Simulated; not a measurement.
The Pu⁶⁵⁺ ion in the configuration [Ar] 3d8 4s1 4d2. Method: scalar-relativistic Kohn-Sham, SCAN, spin-unpolarised, spherical densities, finite nucleus; computed with the in-house radial solver.

```
Z 94
configuration [Ar] 3d8 4s1 4d2 4p0 5s0
relativity scalar-relativistic
functional scan,scan
spin unpolarised
nucleus finite rms 5.8948 fm
c 137.035999084
```

Wanted: the number of electrons inside radius r (solid) and the radial density 4πr²ρ (dashed).

The count levels off at 29 electrons. Half of them lie within 0.105 bohr, 90 % within 0.234 bohr and 99 % within 0.402 bohr. The radial density has minima at 0.0171 and 0.0786 bohr, where the count stands at 1.9 and 11.1; these part the shells that the density resolves.

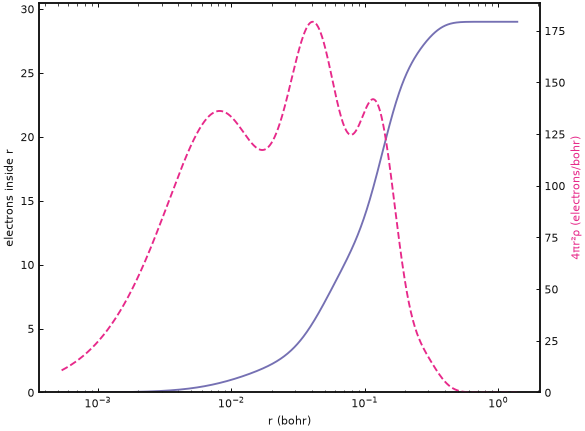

Time and hardware: the run behind this took 0.1 s (wall time) on one thread (processor not recorded).
